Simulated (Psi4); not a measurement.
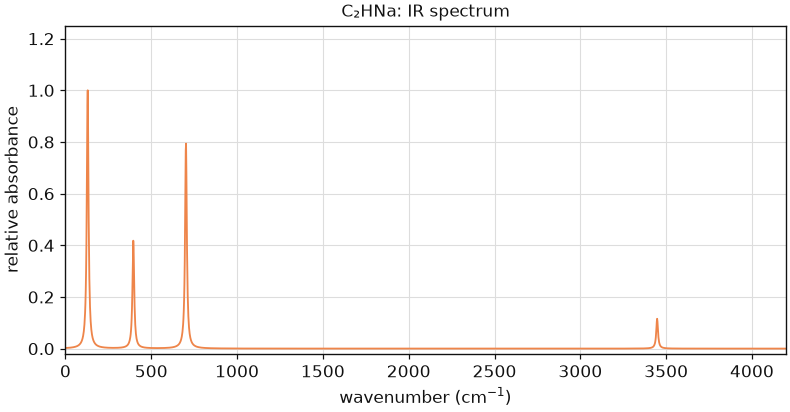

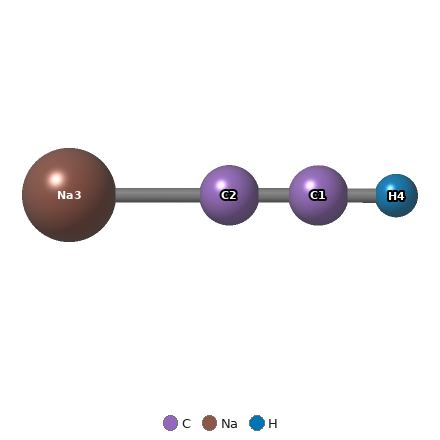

Infrared spectrum of C₂HNa, SMILES C#[C][Na], singlet. Unscaled harmonic wavenumbers and double-harmonic intensities, PBE0/def2-SVP (dispersion D3(BJ)) in Psi4 1.11, at a geometry relaxed at this level, isolated molecule. Modes within 2 cm⁻¹ of each other count as one line, with their intensities summed. Lorentzian lines of 12 cm⁻¹ full width. Close modes add up in the curve.

### Which lines are the most intense?

129.5 cm⁻¹ (139.2 km/mol), 702.2 cm⁻¹ (111.3 km/mol) and 395.6 cm⁻¹ (57.9 km/mol).

### List the modes.

```
      cm⁻¹  km/mol
129.5 (×2)   139.2
     395.6    57.9
702.2 (×2)   111.3
    2039.7     0.0
    3447.5    16.0
```

Note: double-zeta basis.

The Psi4 run behind this (4 atoms in its input) took 43 s of wall time on one thread of Intel Xeon Platinum 8259CL (Skylake/Cascade Lake). Command: `psi4 c2hna.dat c2hna.out -n 1`. The host was shared with other jobs, which can slow a run.
